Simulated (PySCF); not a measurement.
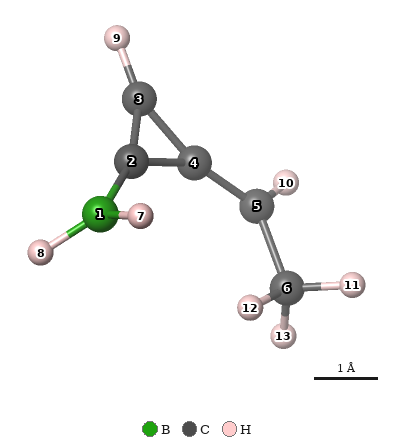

**Figure 1.** The starting structure (ball-and-stick view, seen at a tilt; atoms are numbered from 1 in the order of the input).

## Geometry relaxation, with input and output: C$_{5}$H$_{7}$B

System: C$_{5}$H$_{7}$B.
Method: PBE0-D3(BJ)/def2-SVP geometry optimisation, gas phase (PySCF 2.14.0).

## The input
```
{"job": {"xc": "PBE0", "basis": "def2-SVP", "d3": "d3bj", "grid": 1, "shake": 0.01, "kind": "geom"}, "charge": 0, "multiplicity": 1}
B      2.079520    -1.027830    -0.161120
C      1.409810     0.333200    -0.092680
C      1.230420     1.660110    -0.057670
C      0.071140     0.936470     0.017940
C     -1.250520     0.699670     0.113720
C     -1.856840    -0.661480     0.104750
H      2.021470    -1.610090    -1.165630
H      2.575670    -1.459820     0.780510
H      1.721850     2.615260    -0.115740
H     -1.934930     1.533780     0.251060
H     -2.541620    -0.780710    -0.729570
H     -1.067130    -1.420370     0.035420
H     -2.453020    -0.835070     1.008680
```

The first line tells a small driver script what to run in PySCF; the rest is the geometry in Å.

Machine: 1 CPU thread, shared host.

Launched with:
```bash
OMP_NUM_THREADS=1 python <driver script> task.json out
```

## The program's output
```
step   0  E = -219.02958782  max force = 0.051006
step   1  E = -219.03194882  max force = 0.015853
step   2  E = -219.03297547  max force = 0.013989
step   3  E = -219.03389305  max force = 0.010541
step   4  E = -219.03451904  max force = 0.005052
step   5  E = -219.03475394  max force = 0.003815
step   6  E = -219.03483992  max force = 0.002144
step   7  E = -219.03490426  max force = 0.001730
step   8  E = -219.03493099  max force = 0.001406
step   9  E = -219.03495301  max force = 0.000970
step  10  E = -219.03496549  max force = 0.000759
step  11  E = -219.03497541  max force = 0.000569
step  12  E = -219.03498103  max force = 0.000410
optimisation converged
```

## Trajectory as extended XYZ (Å, eV, eV/Å), 13 frames, from step=0 to step=12
```
13
Properties=species:S:1:pos:R:3:forces:R:3 step=0 energy=-5960.09866
B     2.0795   -1.0278   -0.1611   -0.7878   1.5851  -0.3455
C     1.4098    0.3332   -0.0927    0.4894   0.1479   0.0638
C     1.2304    1.6601   -0.0577    1.2154  -0.0126   0.0336
C     0.0711    0.9365    0.0179   -2.6228  -0.8023   0.0765
C    -1.2505    0.6997    0.1137    0.8154   0.0404   0.0374
C    -1.8568   -0.6615    0.1047    0.3547   0.2545   0.2564
H     2.0215   -1.6101   -1.1656   -0.0213  -0.6817  -0.9756
H     2.5757   -1.4598    0.7805    0.6951  -0.6761   1.2628
H     1.7219    2.6153   -0.1157    0.2690   0.4017  -0.0954
H    -1.9349    1.5338    0.2511    0.0144   0.3576  -0.0161
H    -2.5416   -0.7807   -0.7296   -0.3142  -0.2120  -0.5339
H    -1.0671   -1.4204    0.0354   -0.0642  -0.2373  -0.0047
H    -2.4530   -0.8351    1.0087   -0.0429  -0.1650   0.2408
13
Properties=species:S:1:pos:R:3:forces:R:3 step=1 energy=-5960.16291
B     1.9393   -0.9890   -0.5109    0.0892  -0.1172   0.1477
C     1.3054    0.3655   -0.3239    0.0581  -0.5135  -0.1696
C     1.1471    1.6676   -0.1678   -0.4392   0.4140  -0.2572
C    -0.0481    0.9200   -0.0262    0.7448   0.2516   0.8152
C    -1.2638    0.6558    0.4433   -0.4038   0.0459  -0.4938
C    -1.8568   -0.7157    0.4829   -0.1398  -0.0528  -0.1253
H     1.8531   -1.5827   -1.5618   -0.0238   0.0572   0.0649
H     2.4789   -1.5065    0.4484   -0.0573   0.0189  -0.1811
H     1.6466    2.6326   -0.2257    0.0080   0.0088   0.0064
H    -1.9103    1.5101    0.6911    0.1082  -0.1002   0.0300
H    -2.5783   -0.8877   -0.3403    0.0381   0.0163   0.0910
H    -1.0770   -1.4891    0.3914    0.0015  -0.0056   0.0260
H    -2.4048   -0.8941    1.4213    0.0161  -0.0233   0.0458
13
Properties=species:S:1:pos:R:3:forces:R:3 step=2 energy=-5960.19085
B     1.9669   -0.9844   -0.4978   -0.0711   0.0570  -0.0041
C     1.3295    0.3697   -0.3093    0.1299   0.0388   0.0084
C     1.1550    1.6812   -0.1633   -0.2282  -0.1086  -0.2830
C    -0.0234    0.9203   -0.0070    0.2095  -0.2089   0.7193
C    -1.2518    0.6330    0.4261   -0.2659   0.2219  -0.3947
C    -1.8852   -0.7230    0.4788    0.1651  -0.0148  -0.0643
H     1.8297   -1.5548   -1.5527    0.0186  -0.0440   0.0077
H     2.5330   -1.5164    0.4297   -0.0036   0.0109  -0.0689
H     1.6386    2.6529   -0.2472    0.0074  -0.0040   0.0181
H    -1.8871    1.4889    0.6795   -0.0066   0.0341   0.0344
H    -2.6155   -0.8836   -0.3350    0.0115   0.0289   0.0151
H    -1.1277   -1.5194    0.3960    0.0010  -0.0231  -0.0040
H    -2.4307   -0.8777    1.4241    0.0323   0.0119   0.0162
13
Properties=species:S:1:pos:R:3:forces:R:3 step=3 energy=-5960.21581
B     1.9044   -1.0060   -0.4644   -0.1923   0.2239  -0.1850
C     1.3093    0.3665   -0.2710    0.0535   0.5421   0.2093
C     1.1486    1.6922   -0.1486    0.1258  -0.4466  -0.2990
C    -0.0258    0.9523    0.0494   -0.2226  -0.1271   0.4558
C    -1.2773    0.6739    0.4242    0.3256  -0.1442  -0.3880
C    -1.8196   -0.7220    0.4470   -0.0692   0.0757   0.2277
H     1.6727   -1.5745   -1.5001    0.0105  -0.1071  -0.0673
H     2.5196   -1.5508    0.4101    0.0962  -0.0409   0.1262
H     1.6348    2.6559   -0.2923    0.0177  -0.0109   0.0311
H    -1.9354    1.5067    0.6818   -0.0530   0.0530   0.0252
H    -2.5321   -0.9150   -0.3701   -0.0707  -0.0280  -0.0751
H    -1.0124   -1.4692    0.3655   -0.0029   0.0440  -0.0391
H    -2.3556   -0.9232    1.3902   -0.0186  -0.0339  -0.0219
13
Properties=species:S:1:pos:R:3:forces:R:3 step=4 energy=-5960.23285
B     1.9146   -0.9947   -0.4755   -0.0224   0.0766  -0.1329
C     1.3237    0.3733   -0.2605    0.0103   0.1822   0.1090
C     1.1543    1.6907   -0.1339    0.1111  -0.0868  -0.2370
C    -0.0151    0.9467    0.0729   -0.1608  -0.2572   0.2598
C    -1.2720    0.6604    0.4119    0.0845   0.0339  -0.1582
C    -1.8417   -0.7234    0.4483    0.0327   0.0280   0.1109
H     1.6744   -1.6000   -1.4913   -0.0448   0.0163  -0.0305
H     2.5730   -1.5172    0.3831    0.0684  -0.0451   0.1296
H     1.6331    2.6556   -0.2926    0.0058   0.0097   0.0324
H    -1.9264    1.4993    0.6653   -0.0422   0.0408   0.0231
H    -2.5598   -0.9087   -0.3675   -0.0374  -0.0112  -0.0417
H    -1.0474   -1.4837    0.3682   -0.0026   0.0125  -0.0407
H    -2.3794   -0.9117    1.3935   -0.0026   0.0004  -0.0238
13
Properties=species:S:1:pos:R:3:forces:R:3 step=5 energy=-5960.23924
B     1.9286   -0.9873   -0.4673   -0.0039  -0.0679  -0.0740
C     1.3349    0.3760   -0.2489    0.0132  -0.0755   0.1196
C     1.1562    1.6873   -0.1339    0.0033   0.1962  -0.1429
C    -0.0092    0.9382    0.0912    0.0502  -0.1806   0.0776
C    -1.2692    0.6537    0.4092   -0.0900   0.1074  -0.0048
C    -1.8504   -0.7242    0.4434    0.0260  -0.0219   0.0077
H     1.6419   -1.5972   -1.4704    0.0070   0.0079   0.0032
H     2.6163   -1.5057    0.3789    0.0029   0.0165   0.0084
H     1.6258    2.6534   -0.3135   -0.0070   0.0134   0.0375
H    -1.9213    1.4955    0.6685   -0.0008  -0.0045  -0.0135
H    -2.5789   -0.8961   -0.3688    0.0036   0.0080   0.0074
H    -1.0624   -1.4882    0.3427   -0.0055  -0.0051  -0.0224
H    -2.3810   -0.9188    1.3907    0.0012   0.0064  -0.0039
13
Properties=species:S:1:pos:R:3:forces:R:3 step=6 energy=-5960.24158
B     1.9358   -0.9881   -0.4644    0.0356  -0.0521  -0.0367
C     1.3391    0.3744   -0.2422   -0.0294  -0.0525   0.0993
C     1.1547    1.6865   -0.1340   -0.0275   0.1102  -0.0931
C    -0.0066    0.9315    0.1021    0.0923  -0.1003   0.0024
C    -1.2703    0.6530    0.4104   -0.0678   0.0777   0.0333
C    -1.8555   -0.7232    0.4404    0.0072  -0.0179  -0.0228
H     1.6370   -1.6078   -1.4582    0.0008   0.0174   0.0112
H     2.6446   -1.4937    0.3742   -0.0202   0.0183  -0.0167
H     1.6162    2.6550   -0.3224   -0.0036   0.0042   0.0327
H    -1.9199    1.4966    0.6716    0.0072  -0.0106  -0.0240
H    -2.5919   -0.8838   -0.3673    0.0052   0.0083   0.0145
H    -1.0722   -1.4893    0.3220   -0.0040  -0.0030  -0.0065
H    -2.3796   -0.9243    1.3897    0.0041   0.0006   0.0062
13
Properties=species:S:1:pos:R:3:forces:R:3 step=7 energy=-5960.24333
B     1.9536   -0.9883   -0.4632    0.0246  -0.0061  -0.0099
C     1.3437    0.3693   -0.2355   -0.0521   0.0154   0.0890
C     1.1513    1.6825   -0.1343   -0.0276  -0.0060  -0.0448
C    -0.0037    0.9190    0.1100    0.0677  -0.0188  -0.0452
C    -1.2721    0.6511    0.4109   -0.0112   0.0163   0.0344
C    -1.8663   -0.7216    0.4399   -0.0071  -0.0017  -0.0317
H     1.6451   -1.6111   -1.4513    0.0060   0.0023   0.0039
H     2.6802   -1.4814    0.3675   -0.0178   0.0063  -0.0246
H     1.6032    2.6551   -0.3246    0.0060  -0.0037   0.0179
H    -1.9171    1.4996    0.6658    0.0049  -0.0029  -0.0175
H    -2.6127   -0.8691   -0.3608   -0.0015   0.0043   0.0117
H    -1.0913   -1.4931    0.3046    0.0002   0.0007   0.0069
H    -2.3825   -0.9252    1.3930    0.0079  -0.0060   0.0099
13
Properties=species:S:1:pos:R:3:forces:R:3 step=8 energy=-5960.24406
B     1.9670   -0.9877   -0.4637    0.0116   0.0238  -0.0105
C     1.3438    0.3645   -0.2323   -0.0419   0.0225   0.0723
C     1.1482    1.6781   -0.1345   -0.0098  -0.0346  -0.0229
C    -0.0039    0.9105    0.1103    0.0218   0.0155  -0.0412
C    -1.2745    0.6499    0.4100    0.0139  -0.0159   0.0148
C    -1.8754   -0.7200    0.4410   -0.0078   0.0068  -0.0165
H     1.6641   -1.6097   -1.4537    0.0035  -0.0053  -0.0008
H     2.6999   -1.4743    0.3639   -0.0059  -0.0056  -0.0125
H     1.5978    2.6525   -0.3203    0.0101  -0.0050   0.0066
H    -1.9159    1.5026    0.6585    0.0001   0.0022  -0.0087
H    -2.6296   -0.8612   -0.3532   -0.0041   0.0019   0.0063
H    -1.1058   -1.4953    0.2976    0.0016   0.0010   0.0056
H    -2.3844   -0.9232    1.3982    0.0067  -0.0072   0.0074
13
Properties=species:S:1:pos:R:3:forces:R:3 step=9 energy=-5960.24466
B     1.9822   -0.9855   -0.4648   -0.0064   0.0318  -0.0150
C     1.3415    0.3586   -0.2280   -0.0135   0.0027   0.0499
C     1.1447    1.6724   -0.1337    0.0118  -0.0232  -0.0051
C    -0.0062    0.9026    0.1079   -0.0251   0.0371  -0.0251
C    -1.2788    0.6488    0.4064    0.0222  -0.0335  -0.0036
C    -1.8857   -0.7183    0.4428   -0.0030   0.0080   0.0044
H     1.6903   -1.6050   -1.4594    0.0017  -0.0074  -0.0041
H     2.7191   -1.4679    0.3604    0.0080  -0.0114   0.0022
H     1.5960    2.6473   -0.3121    0.0086  -0.0042  -0.0050
H    -1.9166    1.5062    0.6467   -0.0038   0.0037   0.0008
H    -2.6501   -0.8552   -0.3420   -0.0049  -0.0007   0.0002
H    -1.1212   -1.4970    0.2914    0.0008   0.0008  -0.0014
H    -2.3839   -0.9204    1.4063    0.0035  -0.0037   0.0018
13
Properties=species:S:1:pos:R:3:forces:R:3 step=10 energy=-5960.24500
B     1.9911   -0.9833   -0.4641   -0.0097   0.0205  -0.0186
C     1.3381    0.3547   -0.2233    0.0080  -0.0201   0.0321
C     1.1428    1.6688   -0.1327    0.0180  -0.0020   0.0073
C    -0.0092    0.8996    0.1057   -0.0390   0.0381  -0.0163
C    -1.2828    0.6485    0.4024    0.0157  -0.0280  -0.0071
C    -1.8919   -0.7174    0.4433    0.0026   0.0032   0.0145
H     1.7079   -1.6009   -1.4626   -0.0011  -0.0043  -0.0026
H     2.7315   -1.4641    0.3587    0.0103  -0.0077   0.0080
H     1.5980    2.6423   -0.3075    0.0034  -0.0010  -0.0100
H    -1.9194    1.5079    0.6389   -0.0047   0.0018   0.0026
H    -2.6649   -0.8523   -0.3333   -0.0030  -0.0008  -0.0021
H    -1.1301   -1.4971    0.2842   -0.0008   0.0005  -0.0063
H    -2.3798   -0.9201    1.4121    0.0003  -0.0002  -0.0016
13
Properties=species:S:1:pos:R:3:forces:R:3 step=11 energy=-5960.24527
B     1.9966   -0.9812   -0.4618   -0.0070  -0.0010  -0.0169
C     1.3343    0.3516   -0.2170    0.0192  -0.0265   0.0178
C     1.1419    1.6663   -0.1307    0.0156   0.0124   0.0167
C    -0.0128    0.8999    0.1047   -0.0292   0.0251  -0.0163
C    -1.2870    0.6489    0.3980    0.0044  -0.0108   0.0004
C    -1.8954   -0.7171    0.4426    0.0052  -0.0032   0.0136
H     1.7181   -1.5975   -1.4627   -0.0030   0.0006   0.0000
H     2.7420   -1.4610    0.3574    0.0071   0.0008   0.0072
H     1.6021    2.6375   -0.3055   -0.0042   0.0010  -0.0111
H    -1.9244    1.5085    0.6322   -0.0036  -0.0005   0.0012
H    -2.6765   -0.8509   -0.3259   -0.0010  -0.0004  -0.0024
H    -1.1349   -1.4962    0.2744   -0.0016   0.0001  -0.0074
H    -2.3727   -0.9222    1.4162   -0.0017   0.0026  -0.0028
13
Properties=species:S:1:pos:R:3:forces:R:3 step=12 energy=-5960.24542
B     1.9978   -0.9802   -0.4590   -0.0014  -0.0108  -0.0113
C     1.3323    0.3504   -0.2114    0.0160  -0.0164   0.0105
C     1.1421    1.6658   -0.1286    0.0078   0.0086   0.0208
C    -0.0148    0.9019    0.1053   -0.0119   0.0075  -0.0211
C    -1.2894    0.6494    0.3955   -0.0017   0.0034   0.0088
C    -1.8956   -0.7175    0.4410    0.0039  -0.0048   0.0049
H     1.7175   -1.5969   -1.4594   -0.0036   0.0025   0.0022
H     2.7489   -1.4586    0.3563    0.0019   0.0059   0.0024
H     1.6047    2.6353   -0.3068   -0.0072   0.0028  -0.0094
H    -1.9286    1.5079    0.6294   -0.0014  -0.0015  -0.0012
H    -2.6814   -0.8503   -0.3231    0.0005   0.0004  -0.0009
H    -1.1353   -1.4951    0.2656   -0.0013   0.0002  -0.0041
H    -2.3668   -0.9254    1.4170   -0.0016   0.0023  -0.0017
```

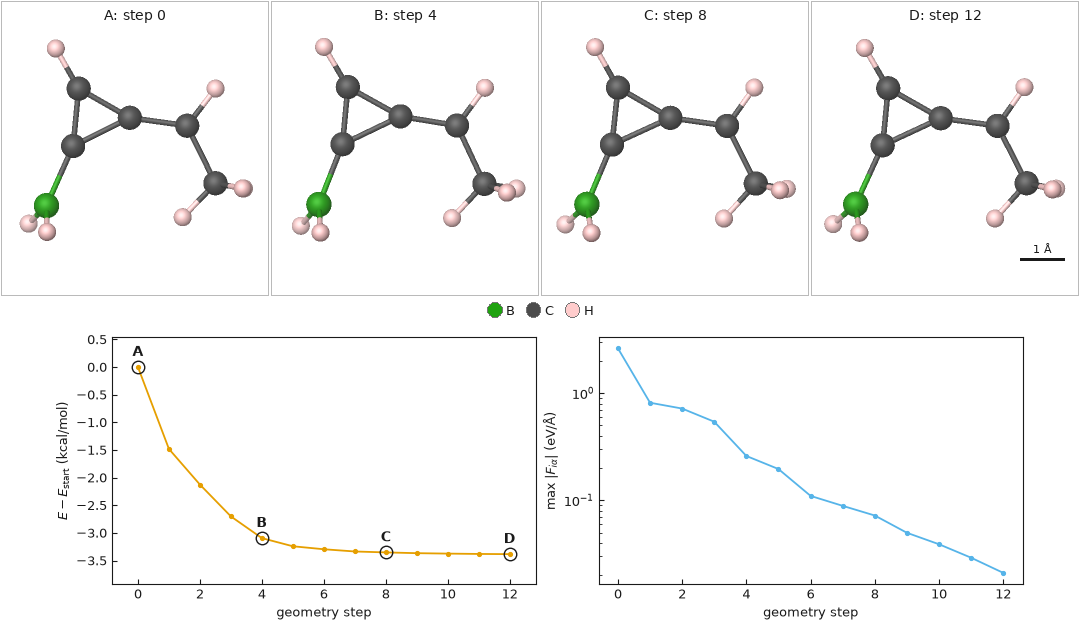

**Figure 2.** Frames of the relaxation (ball-and-stick view, seen at a tilt) above the curves, on which the letters mark them (steps are counted from 0).

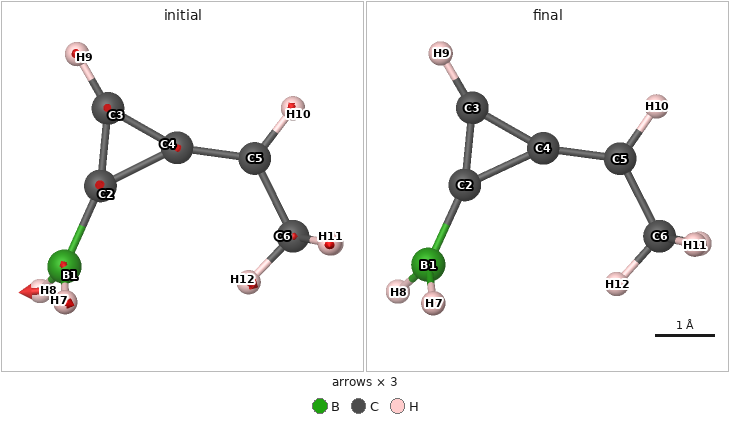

**Figure 3.** Before (left) and after (right) the relaxation, at one scale (ball-and-stick view, seen at a tilt). The red arrows give the displacements, magnified 3 times. The largest move after the best rigid fit is that of H8, 0.13 Å. Largest moves by element: H 0.13 Å, C 0.05 Å, B 0.04 Å. Distances before and after: B1–H8 1.149 → 1.207 Å, B1–H7 1.163 → 1.208 Å, C3–C4 1.369 → 1.406 Å, C2–C4 1.472 → 1.490 Å. Among the angles that change: H7–B1–H8 122.8° → 120.1°, C4–C5–H10 119.5° → 117.2°, H11–C6–H12 109.2° → 107.2°. Over 12 geometry steps the energy falls by 3.38 kcal/mol. The largest force component goes from 2.6 to 0.021 eV/Å. (Atoms are counted from 1 in the order of the input.)

## Results in brief

- outcome: converged
- total energy: −219.034981 hartree
- dipole moment: 1.18 D
- point group: C1
- wall time: 64 s
- peak memory: 0.51 GiB

Hardware used: one thread of Arm Neoverse V1. The machine was shared with other jobs.
